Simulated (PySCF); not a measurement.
## C₅H₁₃N: NMR shielding calculation

The run: NMR shielding calculation of C₅H₁₃N (n-ethylisopropylamine), SMILES CCNC(C)C. Method and program: GIAO KT2/pcSseg-1 NMR shielding, non-relativistic, gas phase (PySCF 2.14.0).

The geometry comes from this level: GFN2-xTB. It belongs to a series of runs on one base structure; here: KT2/pcSseg-1; conv 1e-11; level_shift 0.1. Figures and captions count atoms from 1; the log counts them from 0 in places.

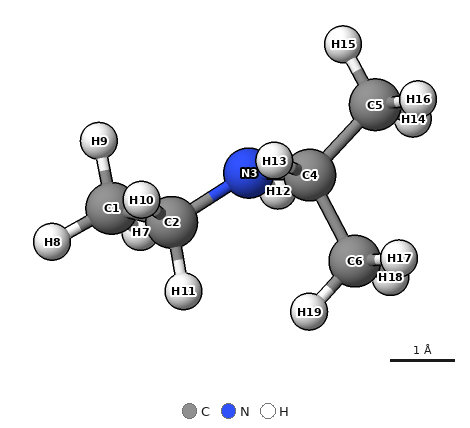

Figure 1. The structure (ball-and-stick view, seen at a tilt; atoms are numbered from 1 in the order of the input). Bond lengths as drawn: C–C 1.52 to 1.54 Å, C–H 1.09 to 1.10 Å, C–N 1.45 Å and H–N 1.02 Å.

### Input file
```
{"job": {"kind": "nmr", "xc": "KT2", "basis": "pcSseg-1", "pop": false, "scf": {"conv": 1e-11, "level_shift": 0.1}}, "charge": 0, "multiplicity": 1}
C      2.757666     0.144032     0.157154
C      1.354239     0.690183    -0.072761
N      0.370984    -0.299330     0.319179
C     -1.019722     0.111702     0.246681
C     -1.862617    -0.923427     0.990592
C     -1.547137     0.293742    -1.183885
H      2.937906    -0.720820    -0.478352
H      3.500423     0.903921    -0.071922
H      2.869603    -0.160954     1.193790
H      1.196083     1.573153     0.555226
H      1.260587     1.008006    -1.126797
H      0.503494    -1.151215    -0.218544
H     -1.091473     1.070759     0.774760
H     -1.834158    -1.877529     0.468667
H     -1.469209    -1.067828     1.992552
H     -2.896418    -0.595553     1.058949
H     -2.586836     0.609688    -1.164040
H     -1.481025    -0.646015    -1.730506
H     -0.972193     1.046736    -1.718203
```

The first line tells a small driver script what to run in PySCF; the rest is the geometry in Å.

Hardware: 1 CPU thread, shared host.

Launch command:
```bash
OMP_NUM_THREADS=1 python <driver script> task.json out
```

### What the program printed
```
final grid: 136872 points
cycle   1  E = -257.3226593299  dE =  2.452e-01  |g| = 5.015e-01  |ddm| = 3.572e+00
cycle   2  E = -257.3077802691  dE =  1.488e-02  |g| = 5.838e-01  |ddm| = 1.056e+00
cycle   3  E = -257.3894264211  dE = -8.165e-02  |g| = 8.493e-02  |ddm| = 4.394e-01
cycle   4  E = -257.3913578523  dE = -1.931e-03  |g| = 2.498e-02  |ddm| = 8.705e-02
cycle   5  E = -257.3914895202  dE = -1.317e-04  |g| = 3.311e-03  |ddm| = 2.722e-02
cycle   6  E = -257.3914917916  dE = -2.271e-06  |g| = 1.240e-03  |ddm| = 6.144e-03
cycle   7  E = -257.3914921536  dE = -3.619e-07  |g| = 4.315e-04  |ddm| = 1.167e-03
cycle   8  E = -257.3914921924  dE = -3.881e-08  |g| = 1.305e-04  |ddm| = 3.803e-04
cycle   9  E = -257.3914921965  dE = -4.145e-09  |g| = 1.534e-05  |ddm| = 1.275e-04
cycle  10  E = -257.3914921966  dE = -5.173e-11  |g| = 6.926e-06  |ddm| = 2.513e-05
cycle  11  E = -257.3914921966  dE = -1.535e-11  |g| = 1.392e-06  |ddm| = 6.532e-06
cycle  12  E = -257.3914921966  dE =  1.933e-12  |g| = 3.017e-07  |ddm| = 1.550e-06
level shift removed, Fock matrix diagonalised once more
converged SCF energy = -257.3914921966

GIAO shielding tensors (ppm)
atom      isotropic    diamagn.    paramagn.     s11        s22        s33       span
  0 C      166.660     247.150     -80.489    151.890    161.593    186.498     34.608
  1 C      137.367     247.687    -110.320    118.999    127.872    165.230     46.231
  2 N      175.810     322.643    -146.832    133.647    181.521    212.262     78.615
  3 C      129.256     245.474    -116.218    113.580    119.423    154.766     41.186
  4 C      157.821     247.812     -89.992    135.157    150.925    187.379     52.222
  5 C      163.273     250.413     -87.141    136.839    165.638    187.340     50.501
  6 H       30.724      30.284       0.440     26.893     29.264     36.015      9.122
  7 H       30.341      27.629       2.712     26.254     27.582     37.186     10.931
  8 H       30.223      29.653       0.570     26.641     28.391     35.637      8.996
  9 H       29.175      32.203      -3.028     24.887     28.779     33.859      8.972
 10 H       28.062      32.407      -4.345     22.615     28.718     32.854     10.239
 11 H       32.381      37.551      -5.169     25.298     34.776     37.069     11.771
 12 H       28.814      33.183      -4.370     26.378     27.786     32.276      5.897
 13 H       30.871      31.198      -0.327     28.328     29.141     35.142      6.814
 14 H       30.162      30.411      -0.249     26.382     27.997     36.108      9.727
 15 H       30.438      29.468       0.970     26.306     28.146     36.863     10.557
 16 H       30.528      30.358       0.170     26.441     28.085     37.058     10.617
 17 H       31.499      32.093      -0.594     29.140     29.248     36.109      6.970
 18 H       29.546      32.034      -2.488     24.669     29.104     34.865     10.197
```

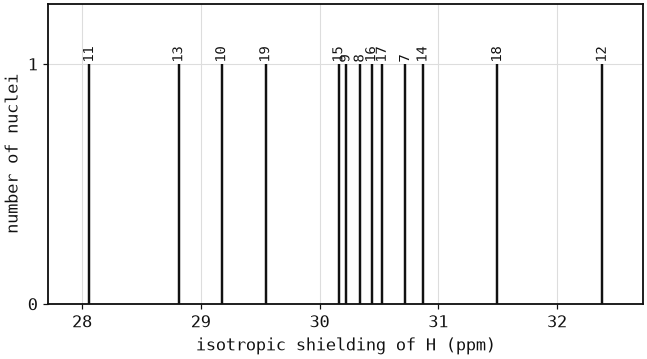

Figure 2. Isotropic shieldings of the hydrogen nuclei in this fixed geometry, labelled by atom number; shielding grows to the right, so chemical shift grows to the left. The least shielded is H11 (28.1 ppm), the most shielded H12 (32.4 ppm).

### Results in brief

| quantity | value |
| --- | --- |
| outcome | converged |
| total energy | −257.391492 hartree |
| HOMO | −4.93 eV |
| LUMO | 0.54 eV |
| dipole moment | 0.79 D |
| isotropic shielding, C | 129.3 to 166.7 ppm |
| isotropic shielding, N | 175.8 ppm |
| isotropic shielding, H | 28.1 to 32.4 ppm |
| wall time | 47 s |
| peak memory | 0.66 GiB |

Settings chosen away from the usual ones: KT2/pcSseg-1; conv 1e-11; level_shift 0.1.

Hardware used: one thread of Intel Xeon Platinum 8488C. The machine was shared with other jobs.
